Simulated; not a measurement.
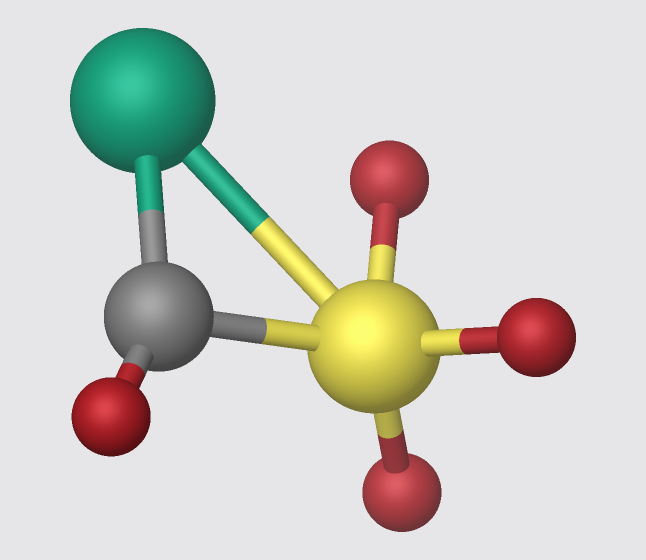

Colours: lithium teal, carbon grey, silicon yellow, hydrogen red.

The species is neutral and a spin doublet. The geometry was computed by an optimisation with PBE0-D4/def2-TZVP. No frequency run is at hand to confirm it as a minimum.

> What is the molecular formula?

CH4LiSi, 7 atoms: 1 carbon, 4 hydrogen, 1 lithium and 1 silicon.

> Give the symmetry (Schoenflies symbol).

Cs.

The parts below concern this one geometry. Atoms keep their numbers from picture to picture.

## Geometry

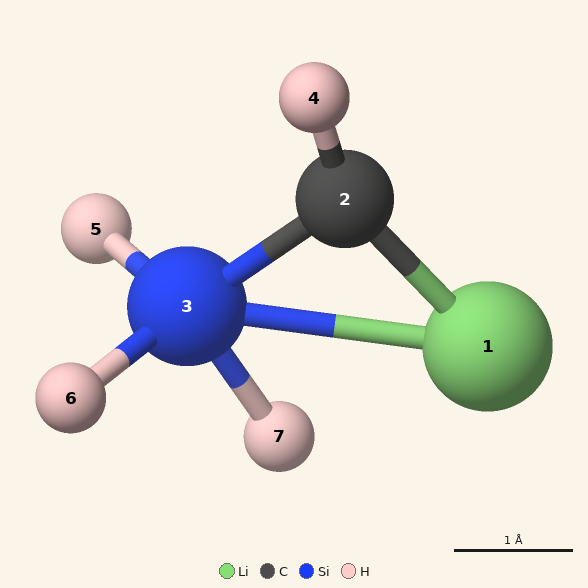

No frequency run is at hand to confirm it as a minimum.

Give the bond lengths.

| bond | length (Å) |
| --- | --- |
| Li1–C2 | 1.917 |
| Li1–Si3 | 2.573 |
| C2–Si3 | 1.821 |
| C2–H4 | 1.089 |
| Si3–H5 | 1.498 |
| Si3–H6 | 1.498 |
| Si3–H7 | 1.542 |

## Electronic properties

No frequency run is at hand to confirm it as a minimum. Method: UKS B3LYP-D4/def2-TZVPP.

Predict the main results.

- ⟨S²⟩ of the determinant: 0.754
- dispersion correction: −18.0 kJ/mol

## Dipole moment

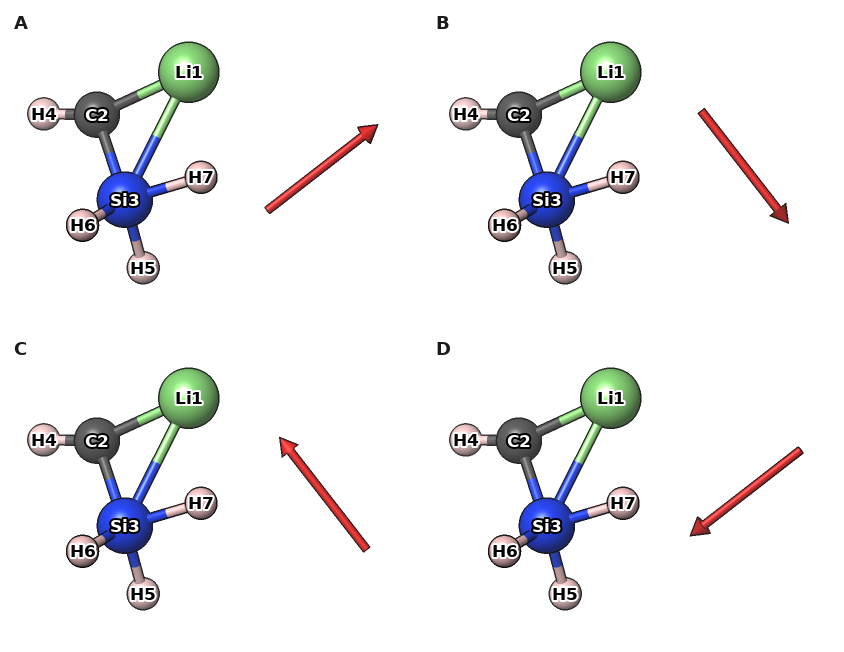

The same molecule four times, each with an arrow. No frequency run is at hand to confirm it as a minimum. Properties computed with UKS PBE0-D4/def2-TZVP.

> Which arrow points along the dipole moment, from the negative to the positive end?

A. The dipole moment is 4.35 D; it points from the side of H5, H6 to the side of Li1 (the outermost atoms at the two ends).

## Charges

The questions are on Mulliken charges. No frequency run is at hand to confirm it as a minimum. Method: UKS PBE0-D4/def2-TZVP.

> Which atom carries the highest charge (most positive or least negative)?

Li1 (0.75 e).

> And the lowest?

C2 (−0.77 e).

List the Mulliken charges.

```
atom  value (e)
 Li1       0.75
  C2      −0.77
 Si3       0.13
  H4       0.12
  H5      −0.04
  H6      −0.04
  H7      −0.15
```

Mulliken values depend strongly on the basis set and can even reverse the polarity of a bond.

Wall-clock times with 7 atoms in the input: B3LYP-D4/def2-TZVPP, 2.9 s; PBE0-D4/def2-TZVP, 16 s. They ran on 2 threads of Arm Neoverse V2. Launch command: `dft run in.yaml --threads 2 --pin off --events-out ev --progress --plain --max-ram 4352MiB`. The times give a sense of scale, and aren't a controlled comparison. The hosts were shared, so the times are rough. The program was a development build.
